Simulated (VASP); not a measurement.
# GdCd2 with PBEsol + U: from relaxation to properties, part 8 of 11

What structure does GdCd2 take at this level, and what are its properties? The start is a computed cell from the Materials Project.

VASP 6.6.1, plane waves and PAW; the level of theory is named at each step.

Still holding for the runs below: The magnetic order comes from the search above, where another run lay slightly lower; longer or canted patterns were not tried. The k-mesh is coarse for a metal.

So far, moment of the cell, from the last line of the log (μB): step 2 (magnetic order: ferromagnetic) 7.59; step 7 (relaxing cell and atoms (PBEsol + U)) 7.58; step 8 (second relaxation) 7.56; step 9 (density, ELF and potential (PBEsol + U)) 7.56. The relaxed cell has a = 4.920, c = 3.381 Å (conventional setting).

### 10. Band structure (PBEsol + U)

Level of this step: PBEsol, DFT+U (Gd f 5 eV), spin-polarised from a ferromagnetic start; plane waves and PAW (Gd, Cd) (VASP).

Levels along the symmetry lines show where the bands peak and cross; KPOINTS_OPT computes them in the converged potential.

INCAR

```
SYSTEM = GdCd2
PREC = Accurate
ENCUT = 450
EDIFF = 1E-06
NELM = 150
ISMEAR = 1
SIGMA = 0.2
LREAL = .FALSE.
ALGO = Normal
GGA = PS
NBANDS = 40
ISPIN = 2
MAGMOM = 7.035 0.004 0.004
LDAU = .TRUE.
LDAUTYPE = 2
LDAUL = 3 -1
LDAUU = 5 0
LDAUJ = 0 0
LDAUPRINT = 1
LASPH = .TRUE.
LMAXMIX = 6
AMIX = 0.2
BMIX = 1E-04
AMIX_MAG = 0.8
BMIX_MAG = 1E-04
LORBIT = 11
LWAVE = .FALSE.
LCHARG = .FALSE.
KPAR = 8
```

POSCAR

```
GdCd2
1.0
    4.9196871273      0.0000000000      0.0000000000
   -2.4598435637      4.2605740309      0.0000000000
    0.0000000000      0.0000000000      3.3811854857
Gd Cd
1 2
Direct
    0.0000000000      0.0000000000      0.0000000000
    0.6666666700      0.3333333300      0.5000000000
    0.3333333300      0.6666666700      0.5000000000
```

KPOINTS

```
Automatic mesh
0
Gamma
5 5 6
0 0 0
```

KPOINTS_OPT

```
Line mode
16
Line-mode
Reciprocal
  0.00000000   0.00000000   0.00000000 GAMMA
  0.50000000   0.00000000   0.00000000 M

  0.50000000   0.00000000   0.00000000 M
  0.33333333   0.33333333   0.00000000 K

  0.33333333   0.33333333   0.00000000 K
  0.00000000   0.00000000   0.00000000 GAMMA

  0.00000000   0.00000000   0.00000000 GAMMA
  0.00000000   0.00000000   0.50000000 A

  0.00000000   0.00000000   0.50000000 A
  0.50000000   0.00000000   0.50000000 L

  0.50000000   0.00000000   0.50000000 L
  0.33333333   0.33333333   0.50000000 H

  0.33333333   0.33333333   0.50000000 H
  0.00000000   0.00000000   0.50000000 A

  0.50000000   0.00000000   0.50000000 L
  0.50000000   0.00000000   0.00000000 M

  0.33333333   0.33333333   0.00000000 K
  0.33333333   0.33333333   0.50000000 H
```

The projector-augmented-wave data sets are Gd and Cd (PBE family, release 64).

The run is started by

```
$ mpirun -np 8 vasp_std
```

Output:

```text
[... set-up lines as in an earlier step ...]
 entering main loop
       N       E                     dE             d eps       ncg     rms          rms(c)
DAV:   1     0.293239994052E+03    0.29324E+03   -0.15098E+04  4912   0.458E+03
DAV:   2     0.208063858795E+02   -0.27243E+03   -0.24356E+03  4856   0.550E+02
DAV:   3    -0.797778304910E+01   -0.28784E+02   -0.28060E+02  4792   0.113E+02
DAV:   4    -0.104109907300E+02   -0.24332E+01   -0.24152E+01  6080   0.217E+01
DAV:   5    -0.104994923003E+02   -0.88502E-01   -0.88464E-01  4536   0.457E+00    0.421E+01
DAV:   6    -0.149802068808E+02   -0.44807E+01   -0.27793E+00  4768   0.406E+01    0.304E+01
DAV:   7    -0.152298891899E+02   -0.24968E+00   -0.75572E-01  5272   0.121E+01    0.318E+01
DAV:   8    -0.152323555761E+02   -0.24664E-02   -0.36504E-02  4088   0.969E-01    0.315E+01
DAV:   9    -0.152314260588E+02    0.92952E-03   -0.45447E-03  5600   0.511E-01    0.295E+01
DAV:  10    -0.152187896530E+02    0.12636E-01   -0.21939E-02  4472   0.109E+00    0.144E+01
DAV:  11    -0.152126166642E+02    0.61730E-02   -0.26716E-02  4760   0.142E+00    0.298E+00
DAV:  12    -0.152132711013E+02   -0.65444E-03   -0.31474E-03  4664   0.349E-01    0.190E+00
DAV:  13    -0.152132639226E+02    0.71787E-05   -0.57823E-04  4904   0.246E-01    0.111E+00
DAV:  14    -0.152132160275E+02    0.47895E-04   -0.13862E-04  4864   0.941E-02    0.575E-01
DAV:  15    -0.152132610054E+02   -0.44978E-04   -0.50403E-05  5128   0.806E-02    0.345E-01
DAV:  16    -0.152132681568E+02   -0.71515E-05   -0.79346E-06  4904   0.133E-02    0.304E-01
DAV:  17    -0.152132702134E+02   -0.20566E-05   -0.10076E-05  4520   0.229E-02    0.155E-01
DAV:  18    -0.152132688450E+02    0.13684E-05   -0.21839E-06  3912   0.196E-02    0.302E-02
DAV:  19    -0.152132687040E+02    0.14098E-06   -0.16296E-06  2504   0.124E-02
   1 F= -.15213269E+02 E0= -.15211443E+02  d E =-.547581E-02  mag=     7.5577
 Start KPOINTS_OPT (optional k-point list driver)
k-point batch [1-20\144]
       N       E                     dE             ncg
DAV:   1    -0.210894105648E+03   -0.98857E+04     4816
DAV:   2    -0.568095780563E+04   -0.54701E+04     4816
DAV:   3    -0.630786455274E+04   -0.62691E+03     4424
DAV:   4    -0.636825766029E+04   -0.60393E+02     5832
DAV:   5    -0.637717667011E+04   -0.89190E+01     4896
DAV:   6    -0.637746901389E+04   -0.29234E+00     4920
DAV:   7    -0.637748415781E+04   -0.15144E-01     4952
DAV:   8    -0.637748441945E+04   -0.26164E-03     4944
DAV:   9    -0.637748443392E+04   -0.14469E-04     4056
DAV:  10    -0.637748443420E+04   -0.28494E-06     2424
[...]
k-point batch [141-144\144]
       N       E                     dE             ncg
DAV:   1     0.165009104125E+05   -0.58942E+04      984
DAV:   2     0.154334440970E+05   -0.10675E+04      960
DAV:   3     0.153162870354E+05   -0.11716E+03      912
DAV:   4     0.153034612808E+05   -0.12826E+02     1152
DAV:   5     0.153028940476E+05   -0.56723E+00      984
DAV:   6     0.153028340223E+05   -0.60025E-01     1016
DAV:   7     0.153028326860E+05   -0.13363E-02      952
DAV:   8     0.153028326401E+05   -0.45854E-04      992
DAV:   9     0.153028326372E+05   -0.29716E-05      824
DAV:  10     0.153028326371E+05   -0.47903E-07      456
```

Wall time 87 s (8 MPI ranks of Intel Xeon Platinum 8259CL at 2.50GHz (Skylake/Cascade Lake), shared host); peak memory 2.7 GiB.

Parts of OUTCAR (step 10):

```text
   NELECT =      42.0000    total number of electrons

atom =   1  type =  1  l = 3

 onsite density matrix

spin component  1

  0.9896  0.0000 -0.0000  0.0000  0.0000  0.0000  0.0000
  0.0000  0.9900 -0.0000  0.0000  0.0000 -0.0000  0.0000
 -0.0000 -0.0000  0.9898 -0.0000 -0.0000 -0.0000 -0.0000
  0.0000  0.0000 -0.0000  0.9891  0.0000 -0.0000 -0.0000
  0.0000  0.0000 -0.0000  0.0000  0.9898 -0.0000 -0.0000
  0.0000 -0.0000 -0.0000 -0.0000 -0.0000  0.9900  0.0000
  0.0000  0.0000 -0.0000 -0.0000 -0.0000  0.0000  0.9903

spin component  2

  0.0013 -0.0000 -0.0000  0.0000  0.0000 -0.0000  0.0000
 -0.0000  0.0036  0.0000  0.0000 -0.0000  0.0000 -0.0000
 -0.0000  0.0000  0.0023 -0.0000 -0.0000  0.0000 -0.0000
  0.0000  0.0000 -0.0000  0.0014 -0.0000 -0.0000 -0.0000
  0.0000 -0.0000 -0.0000 -0.0000  0.0023  0.0000 -0.0000
 -0.0000  0.0000  0.0000 -0.0000  0.0000  0.0036  0.0000
  0.0000 -0.0000 -0.0000 -0.0000 -0.0000  0.0000  0.0026

 occupancies and eigenvectors

  o =  0.0013  v =  0.0000  0.0000  0.0000  0.0000  0.0000  0.0000  0.0000  1.0000  0.0000  0.0000 -0.0000 -0.0000  0.0000 -0.0000      0.0000  0.0000  0.0000  0.0000  0.0000  0.0000  0.0000  0.0000  0.0000  0.0000  0.0000  0.0000  0.0000  0.0000
  o =  0.0014  v =  0.0000  0.0000  0.0000  0.0000  0.0000  0.0000  0.0000  0.0000 -0.0000  0.0000  1.0000  0.0000  0.0000 -0.0000      0.0000  0.0000  0.0000  0.0000  0.0000  0.0000  0.0000  0.0000  0.0000  0.0000  0.0000  0.0000  0.0000  0.0000
  o =  0.0023  v =  0.0000  0.0000  0.0000  0.0000  0.0000  0.0000  0.0000 -0.0000  0.0000 -0.7879  0.0000 -0.6158  0.0000 -0.0000      0.0000  0.0000  0.0000  0.0000  0.0000  0.0000  0.0000  0.0000  0.0000  0.0000  0.0000  0.0000  0.0000  0.0000
  o =  0.0023  v =  0.0000  0.0000  0.0000  0.0000  0.0000  0.0000  0.0000  0.0000  0.0000 -0.6158 -0.0000  0.7879  0.0000 -0.0000      0.0000  0.0000  0.0000  0.0000  0.0000  0.0000  0.0000  0.0000  0.0000  0.0000  0.0000  0.0000  0.0000  0.0000
  o =  0.0026  v =  0.0000  0.0000  0.0000  0.0000  0.0000  0.0000  0.0000  0.0000 -0.0000 -0.0000  0.0000 -0.0000 -0.0000  1.0000      0.0000  0.0000  0.0000  0.0000  0.0000  0.0000  0.0000  0.0000  0.0000  0.0000  0.0000  0.0000  0.0000  0.0000
  o =  0.0036  v =  0.0000  0.0000  0.0000  0.0000  0.0000  0.0000  0.0000  0.0000  0.0390  0.0000  0.0000  0.0000 -0.9992  0.0000      0.0000  0.0000  0.0000  0.0000  0.0000  0.0000  0.0000  0.0000  0.0000  0.0000  0.0000  0.0000  0.0000  0.0000
  o =  0.0036  v =  0.0000  0.0000  0.0000  0.0000  0.0000  0.0000  0.0000 -0.0000  0.9992  0.0000  0.0000  0.0000  0.0390  0.0000      0.0000  0.0000  0.0000  0.0000  0.0000  0.0000  0.0000  0.0000  0.0000  0.0000  0.0000  0.0000  0.0000  0.0000
  o =  0.9891  v = -0.0000  0.0000 -0.0000 -1.0000 -0.0000 -0.0000 -0.0000  0.0000  0.0000  0.0000  0.0000  0.0000  0.0000  0.0000      0.0000  0.0000  0.0000  0.0000  0.0000  0.0000  0.0000  0.0000  0.0000  0.0000  0.0000  0.0000  0.0000  0.0000
  o =  0.9896  v =  1.0000 -0.0000  0.0000 -0.0000 -0.0000 -0.0000 -0.0000  0.0000  0.0000  0.0000  0.0000  0.0000  0.0000  0.0000      0.0000  0.0000  0.0000  0.0000  0.0000  0.0000  0.0000  0.0000  0.0000  0.0000  0.0000  0.0000  0.0000  0.0000
  o =  0.9898  v = -0.0000 -0.0000 -0.7916  0.0000 -0.6111 -0.0000 -0.0000  0.0000  0.0000  0.0000  0.0000  0.0000  0.0000  0.0000      0.0000  0.0000  0.0000  0.0000  0.0000  0.0000  0.0000  0.0000  0.0000  0.0000  0.0000  0.0000  0.0000  0.0000
  o =  0.9898  v = -0.0000  0.0000  0.6111 -0.0000 -0.7916  0.0000  0.0000  0.0000  0.0000  0.0000  0.0000  0.0000  0.0000  0.0000      0.0000  0.0000  0.0000  0.0000  0.0000  0.0000  0.0000  0.0000  0.0000  0.0000  0.0000  0.0000  0.0000  0.0000
  o =  0.9900  v =  0.0000  0.9998 -0.0000  0.0000  0.0000 -0.0196 -0.0000  0.0000  0.0000  0.0000  0.0000  0.0000  0.0000  0.0000      0.0000  0.0000  0.0000  0.0000  0.0000  0.0000  0.0000  0.0000  0.0000  0.0000  0.0000  0.0000  0.0000  0.0000
  o =  0.9900  v =  0.0000  0.0196 -0.0000 -0.0000 -0.0000  0.9998 -0.0000  0.0000  0.0000  0.0000  0.0000  0.0000  0.0000  0.0000      0.0000  0.0000  0.0000  0.0000  0.0000  0.0000  0.0000  0.0000  0.0000  0.0000  0.0000  0.0000  0.0000  0.0000
  o =  0.9903  v = -0.0000 -0.0000  0.0000  0.0000  0.0000  0.0000 -1.0000  0.0000  0.0000  0.0000  0.0000  0.0000  0.0000  0.0000      0.0000  0.0000  0.0000  0.0000  0.0000  0.0000  0.0000  0.0000  0.0000  0.0000  0.0000  0.0000  0.0000  0.0000

 E-fermi :   3.0349

 spin component 1
 k-point     1 :       0.0000    0.0000    0.0000
  band No.  band energies     occupation
    ...
     21      -4.5481      1.00000
     22      -4.5481      1.00000
     23       1.7833      1.00000
     24       1.7833      1.00000
     25       2.1986      1.00000
     26       4.3265     -0.00000
     27       6.6656     -0.00000
     28       6.6656     -0.00000
     29       6.8985     -0.00000
     30       6.8985     -0.00000
    ...

 k-point     2 :       0.2000    0.0000    0.0000
  band No.  band energies     occupation
    ...
     21      -4.5381      1.00000
     22      -4.2439      1.00000
     23       0.5733      1.00000
     24       1.9810      1.00000
     25       2.1202      1.00000
     26       5.4541     -0.00000
     27       6.0595     -0.00000
     28       6.0773     -0.00000
     29       6.2096     -0.00000
     30       6.6739     -0.00000
    ...

  Total        0.0113844      0.0113844     -0.0111340     -0.0000000      0.0000000      0.0000000
  in kB        0.2573622      0.2573622     -0.2517019     -0.0000000      0.0000000      0.0000000
  external PRESSURE =       0.0876742 kB  Pullay stress =       0.0000000 kB

 POSITION                                       TOTAL-FORCE (eV/Angst)
 -----------------------------------------------------------------------------------
      0.00000      0.00000      0.00000         0.000000      0.000000      0.000000
      2.45984      1.42019      1.69059        -0.000000     -0.000000      0.000000
     -0.00000      2.84038      1.69059         0.000000      0.000000      0.000000
 -----------------------------------------------------------------------------------
    total drift:                               -0.000000      0.000000      0.000000

  FREE ENERGIE OF THE ION-ELECTRON SYSTEM (eV)
  ---------------------------------------------------
  free  energy   TOTEN  =       -15.2132687040 eV

  energy  without entropy=      -15.2077928894  energy(sigma->0) =      -15.21144343

[... 10 parts as in an earlier step ...]

[... 13 further parts left out ...]
```

Spin-orbit coupling is off here; with elements this heavy it splits and shifts levels by tenths of an eV or more.

Numbers from this step:

```yaml
pressure: 0.008767 GPa
```

Spin up. The electronic bands at the labelled points (eV, zero at the Fermi level; # counts the bands kept):

| point | #18 | #19 | #20 | #21 | #22 | #23 | #24 | #25 |
| --- | --- | --- | --- | --- | --- | --- | --- | --- |
| Γ | -7.58 | -1.25 | -1.25 | -0.84 | 1.29 | 3.63 | 3.63 | 3.86 |
| M | -5.22 | -5.17 | -1.20 | -0.46 | 1.19 | 1.64 | 2.74 | 3.65 |
| K | -4.65 | -4.65 | -3.50 | 0.11 | 1.69 | 1.69 | 3.14 | 3.14 |
| Γ | -7.58 | -1.25 | -1.25 | -0.84 | 1.29 | 3.63 | 3.63 | 3.86 |
| A | -3.96 | -3.40 | 0.13 | 0.13 | 1.84 | 1.84 | 3.07 | 3.07 |
| L | -3.85 | -1.67 | -1.52 | -1.06 | -0.72 | 2.58 | 2.62 | 4.29 |
| H | -3.36 | -3.36 | -0.80 | -0.80 | 0.02 | 2.22 | 3.78 | 3.78 |
| A | -3.96 | -3.40 | 0.13 | 0.13 | 1.84 | 1.84 | 3.07 | 3.07 |
| jump to L | -3.85 | -1.67 | -1.52 | -1.06 | -0.72 | 2.58 | 2.62 | 4.29 |
| M | -5.22 | -5.17 | -1.20 | -0.46 | 1.19 | 1.64 | 2.74 | 3.65 |
| jump to K | -4.65 | -4.65 | -3.50 | 0.11 | 1.69 | 1.69 | 3.14 | 3.14 |
| H | -3.36 | -3.36 | -0.80 | -0.80 | 0.02 | 2.22 | 3.78 | 3.78 |

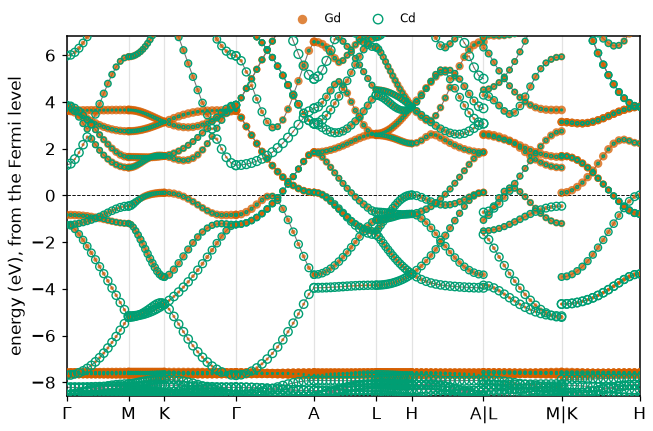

Electronic bands along the path; dots are coloured as in the legend, and their area grows with the weight.

Spin down. The electronic bands at the labelled points (eV, zero at the Fermi level; # counts the bands kept):

| point | #10 | #11 | #12 | #13 | #14 | #15 | #16 | #17 |
| --- | --- | --- | --- | --- | --- | --- | --- | --- |
| Γ | -8.22 | -7.49 | -0.89 | -0.89 | 0.50 | 0.99 | 2.41 | 2.41 |
| M | -8.08 | -4.99 | -4.92 | -0.26 | -0.21 | 2.07 | 2.43 | 2.46 |
| K | -7.83 | -4.47 | -4.47 | -2.92 | 1.24 | 2.23 | 2.23 | 2.57 |
| Γ | -8.22 | -7.49 | -0.89 | -0.89 | 0.50 | 0.99 | 2.41 | 2.41 |
| A | -7.91 | -3.82 | -3.11 | 0.87 | 0.87 | 1.91 | 1.91 | 2.24 |
| L | -7.90 | -3.62 | -1.52 | -1.02 | -0.70 | -0.53 | 2.50 | 2.51 |
| H | -7.82 | -3.11 | -3.11 | -0.49 | -0.49 | 0.43 | 2.44 | 2.44 |
| A | -7.91 | -3.82 | -3.11 | 0.87 | 0.87 | 1.91 | 1.91 | 2.24 |
| jump to L | -7.90 | -3.62 | -1.52 | -1.02 | -0.70 | -0.53 | 2.50 | 2.51 |
| M | -8.08 | -4.99 | -4.92 | -0.26 | -0.21 | 2.07 | 2.43 | 2.46 |
| jump to K | -7.83 | -4.47 | -4.47 | -2.92 | 1.24 | 2.23 | 2.23 | 2.57 |
| H | -7.82 | -3.11 | -3.11 | -0.49 | -0.49 | 0.43 | 2.44 | 2.44 |

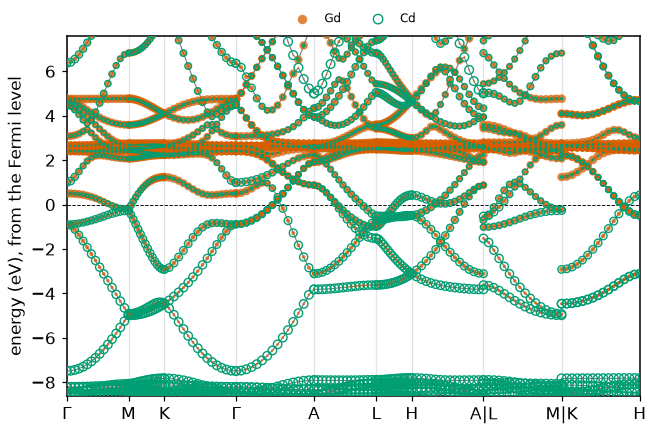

Electronic bands along the path; dots are coloured as in the legend, and their area grows with the weight.

There is no gap at this level.

[end of part 8 of 11]

[Lines on the potential files, build, host, timing and source positions are cut from VASP's logs without a mark.]

[Logs are printed without paths, hosts, clocks, repeated set-up lines and the standing remarks that a program may print on its own settings, such as how far it seeks lower states.]

[Hosts, paths, dates, database ids (printed as entryN), source tags and the programs' standing remarks are cut or masked in the printed files.]

[A measured line is paired with the nearest computed mode of its activity, which favours agreement.]

[In band tables of VASP the shares of atoms and orbitals are scaled to a sum of 1 inside the atoms' spheres.]
